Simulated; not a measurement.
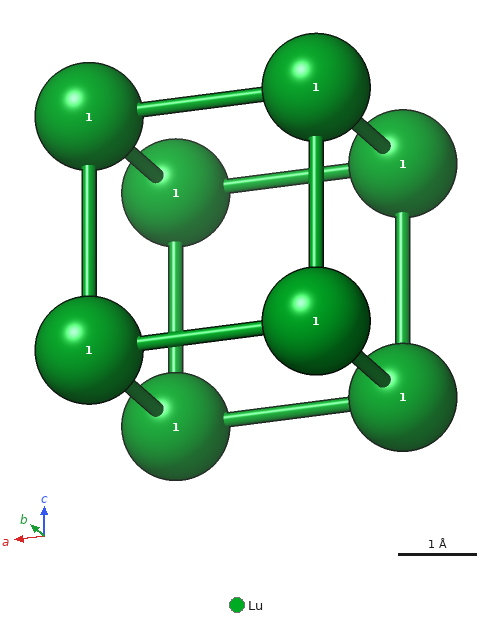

Fig. 1: The structure (ball-and-stick view of the cell of the calculation, seen at an oblique angle; atoms are numbered from 1 in the order of the input).

Field-gradient calculation, with input and output: Lu

Lu (P4/mmm, 1 atom in the cell), computed with DFT, PBE, all-electron PAW with datasets made for the crystal, scalar-relativistic, no spin polarisation.

It belongs to a series of runs on one base structure; here: x and y stretched by -2 %, z held, crystal datasets. Figures and captions count atoms from 1; the log counts them from 0 in places.

## Input file
```yaml
crystal:
  lattice:
    - [3.1389626663, 0.0, 0.0]
    - [0.0, 3.1389626663, 0.0]
    - [0.0, 0.0, 3.2030231288]
  atoms:
    - { symbol: Lu, position: [0.0, 0.0, 0.0] }
kpoints:
  mp_grid: { grid: [13, 13, 13] }
scf:
  occupations: { method: fermi_dirac, width: 0.03 }
hamiltonian:
  xc: pbe
  pseudopotentials: { kind: all_electron, datasets: crystal }
output:
  forces: true
  stress: true
  eigenvalues: true
  efg: { contact_densities: true }
```

Run as:
```bash
dft run input.yaml --threads 1 --pin off --max-ram 2048MiB --backend cpu --events-out ev --progress --plain --runs-dir out
```

## Log
```
hamiltonian.pseudopotentials.datasets: crystal makes datasets for this crystal and solves the spheres of its atoms anew in each pass: cutoff 340.0 eV, the density's 1360.0 eV; recipe 761d2ccfdd91.33, for an error of 0.50 meV an atom under PBE, 0.5 meV for the cell; an energy difference from a run of another recipe may be off by several times the error for the cell, under r2SCAN by more, where some 0.1 meV an atom stays at smaller errors; Lu in spheres of 1.376 Å, 25 of its electrons in bands
band count auto-derived: 18 (N_el = 25.0; filled up to band 13; 17 by the electrons, moments and atoms)
Lu: output.efg is read without spin–orbit coupling, which moves field gradients at and beside such atoms by some per cent and up to a factor of two; PAW files take it under magnetization.noncollinear and magnetization.spin_orbit
Engine: dft, aarch64-unknown-linux-gnu
Pseudopotentials: kind: all_electron
Pseudopotential: Lu, paw, valence charge 25, recommended cutoff 340 eV (normal), crystal/all_electron/pbe/scalar/gaussian/Lu, Koelling and Harmon's equation, gaussian nucleus
Functional definition: PBE
  parameter kappa = 0.804
  parameter beta = 0.06672455060314922
  exchange = pbe_x(kappa = kappa, mu = beta*pi^2/3)
  correlation = pbe_c(beta = beta)
Crystal: 1 atoms, lattice volume = 31.560 Å³
Basis set: ecut = 340 eV, 461 PW (Γ), exchange–correlation on 40×40×40 points (8 copies of the dense FFT grid, shifted against one another)
Bands: 18, of which v1, the nominal top of the filled ones, is band 13 counted from 1 (12 counted from 0)
Symmetry: 16 space group operations
Space group: P4/mmm (ITA 123), of the structure as read, at distance tolerance 3.2e-5 Å
k-points: 196 of 2197
Non-local potential: Lu, projectors of the file, l = 0: 2, l = 1: 2, l = 2: 1, l = 3: 2
PAW form: soft (Blöchl's): semilocal exchange-correlation on the pseudo side does not see the compensation charge
PAW one-centre angular grid: Lu, 590 points (default); XC on its mesh's 1827 points in the sphere
Initial density: superposition of atomic densities (neutral atoms: chi_scale 0, normalization atom)
Initial wavefunctions: pseudopotential atomic-orbital guess
Functional: x = pbe(κ = 0.804, μ = 0.2195149727645171), c = pbe(β = 0.06672455060314922)
iter 1 solved again at ethr=8.06e-4 eV; its pass at ethr=1.00e-1 eV (dr2=2.01e-1 eV) is discarded
SCF iter   1: F=—  HF=-396242.264119 eV  |F-HF|=—  |Δ(HF+E_count)|=         —  Δρ=1.81e-2  dr2=1.94e-1  ethr=8.06e-4  ⟨swp⟩=3.3  Hψ=18016  notcnv=0
preconditioner: auto → none  [metal: Δε(μ)=0.002 eV  Ē_g=14.309 eV  σ=0.030 eV  W_gap=0.01  n_scr=6 (ndim 8)  ℏωp=31.7 eV  f_vac=0.000  D(μ)=1.83/eV (n_scr^D=18)  sad-step TF]
SCF iter   2: F=—  HF=-396242.221390 eV  |F-HF|=—  |Δ(HF+E_count)|=   4.27e-2  Δρ=1.14e-2  dr2=8.63e-2  ethr=7.78e-4  ⟨swp⟩=2.0  Hψ=7059  notcnv=0  defer=3
iter 3 solved again at ethr=1.68e-6 eV; its pass at ethr=3.45e-4 eV (dr2=4.19e-4 eV) is discarded
SCF iter   3: F=—  HF=-396242.201270 eV  |F-HF|=—  |Δ(HF+E_count)|=   2.01e-2  Δρ=1.63e-3  dr2=4.22e-4  ethr=1.68e-6  ⟨swp⟩=2.7  Hψ=14761  notcnv=0  defer=4
SCF iter   4: F=—  HF=-396242.193491 eV  |F-HF|=—  |Δ(HF+E_count)|=   7.78e-3  Δρ=1.80e-3  dr2=7.23e-4  ethr=1.68e-6  ⟨swp⟩=3.9  Hψ=9116  notcnv=0
SCF iter   5: F=—  HF=-396242.196384 eV  |F-HF|=—  |Δ(HF+E_count)|=   2.89e-3  Δρ=5.38e-4  dr2=1.15e-4  ethr=1.68e-6  ⟨swp⟩=3.0  Hψ=8034  notcnv=0
SCF iter   6: F=—  HF=-396242.196242 eV  |F-HF|=—  |Δ(HF+E_count)|=   1.42e-4  Δρ=7.78e-5  dr2=1.98e-6  ethr=4.61e-7  ⟨swp⟩=3.0  Hψ=10261  notcnv=0
SCF iter   7: F=—  HF=-396242.196142 eV  |F-HF|=—  |Δ(HF+E_count)|=   9.99e-5  Δρ=5.68e-5  dr2=1.58e-6  ethr=7.93e-9  ⟨swp⟩=3.0  Hψ=8604  notcnv=0
SCF iter   8: F=—  HF=-396242.196142 eV  |F-HF|=—  |Δ(HF+E_count)|=   4.56e-7  Δρ=2.99e-5  dr2=4.55e-7  ethr=6.31e-9  ⟨swp⟩=3.0  Hψ=6904  notcnv=0
SCF iter   9: F=-396242.196142 eV  HF=-396242.196142 eV  |F-HF|=1.66e-8  |Δ(HF+E_count)|=   1.55e-7  Δρ=6.25e-6  dr2=1.96e-8  ethr=1.82e-9  ⟨swp⟩=2.3  Hψ=6135  notcnv=0
SCF 1 converged in 9 iterations: F = -396242.196142 eV  dr2 = 1.96e-8
  Residual-converged pass: ⟨swp⟩=3.1  Hψ=7718  notcnv=0  max |occ|·‖R‖ = 3.7e-6 eV (tolerance 3.7e-6 eV)  dr2=1.94e-8  dr2_onsite=9.22e-9  max |Δocc| = 7.1e-10
  greatest PAW one-centre occupation: 0.998 electrons in one spin orbital (limit 2), on the Lu atom at site 0 (counted from 0), in its partial waves of l = 0
SCF converged after 9 iterations
Free energy (F): -396242.196142 eV
Harris-Foulkes:  -396242.196142 eV  (|F-HF|=1.66e-8)
Internal energy: -396242.190344 eV  (E = F + TS)
E sigma→0 (E₀):  -396242.193243 eV
Entropy (-TS):   -0.005798 eV (-5.798 meV/atom)
Past the cutoff: the bands carry plane waves up to 1.75 times it, of which those up to 1.5 times it add -0.001059 eV an atom, each by itself; the spheres take 0.000438 eV an atom off the energy for waves past 1.75 times it
By the cutoff:   a pressure is off by up to 0.007 GPa (1.2 times the spheres' own share and the shells' term, over an atom's volume, and 0.004 GPa: a bound that held against runs at twice the plane waves)
Past the cutoffs: a stress includes 0.0037 GPa for waves and charges beyond them, in addition to the slope of what the spheres take
In the spheres:  the bands' charges fall short by 2.7e-6 e at most (sound up to 1e-3)
Fermi energy:    13.687858 eV
--- Per-component energies (eV) ---
  E_band       = -14.120560
  E_kinetic    = 214.492943
  E_local      = -4712.285626  (includes V_loc(G=0)·N_el)
  E_nonlocal   = -1589.269192
  E_hartree    = 2300.429051
  E_xc         = -78.118747
  E_vxc        = -101.524043  (∫ρ·V_xc dr)
  E_paw        = -403172.896844  (= ΣΔE_a)
  E_vpaw       = -13261.423546  (= ΣTr[D̂ρ^β])
  E_ewald      = -4039.576347
  E_smearing   = -0.005798  (= −TS)
  E_closure    = 14835.034417  (closes the sum)
  Σ components = -396242.196142   (vs F -396242.196142, Δ=0.00e0)
  The terms above E_closure are by the made datasets' own strengths, without shells solved beside the bands.
--- Forces (eV/Å), atoms counted from 1 ---
  atom   1  Lu    -0.00000000     0.00000000     0.00000000
  max |Σ_I F_I| component: 1.73e-31 eV/Å
--- Stress (GPa, compression-positive) ---
        1.708929       0.000000       0.000000
        0.000000       1.708929       0.000000
        0.000000       0.000000       0.541239
  P = ⅓ Tr σ = 1.3197 GPa (13.197 kbar)
--- PAW observables at the nuclei: V_zz in 10²¹ V/m², potentials from the cell's mean, atoms counted from 1 ---
  atom   1  Lu V_zz =    -2.830690   η = 0.0000   by run symmetry: allowed
            electrostatic potential = -13867.458995 V   contact ρ = 6961995.482870 e/Å³
--- Band table (eV; the first three rows and the last of 196) ---
  k-point 0: bands = ["-42.9169", "-13.3568", "-13.3081", "-13.3081", "7.9401", "8.3273", "8.3329", "8.3329", "8.3596", "8.3659", "8.3659", "8.3958", "13.2305", "13.2400", "19.8776", "19.8776"]
  k-point 1: bands = ["-42.9154", "-13.3889", "-13.3055", "-13.3055", "8.0611", "8.3252", "8.3341", "8.3341", "8.3543", "8.3678", "8.3678", "8.3951", "13.2677", "13.3263", "19.6225", "19.6225"]
  k-point 2: bands = ["-42.9112", "-13.4769", "-13.2983", "-13.2983", "8.3194", "8.3330", "8.3371", "8.3371", "8.3739", "8.3739", "8.3931", "8.4156", "13.3730", "13.5489", "19.0362", "19.0362"]
  k-point 195: bands = ["-42.8243", "-13.7924", "-13.7916", "-13.7270", "8.3194", "8.3206", "8.3207", "8.3321", "8.3914", "8.3923", "8.3956", "13.1183", "13.2965", "13.3571", "20.0617", "20.6456"]
```

## Summary

```tsv
quantity	value
outcome	converged
space group (tolerance 0.01 Å)	P4/mmm (123)
electrons in bands (core shells apart)	25
free energy	−396242.1961 eV
Fermi energy	13.688 eV
pressure	1.32 GPa
field gradient V_zz (10²¹ V/m²)	Lu −2.83
largest force (length of the vector)	under 0.001 eV/Å
hardware	1 thread of Arm Neoverse V1, 24 GiB of memory available, shared host
wall time	20 s
peak memory	0.55 GiB
```

The program warns: the field gradients leave out spin–orbit coupling.
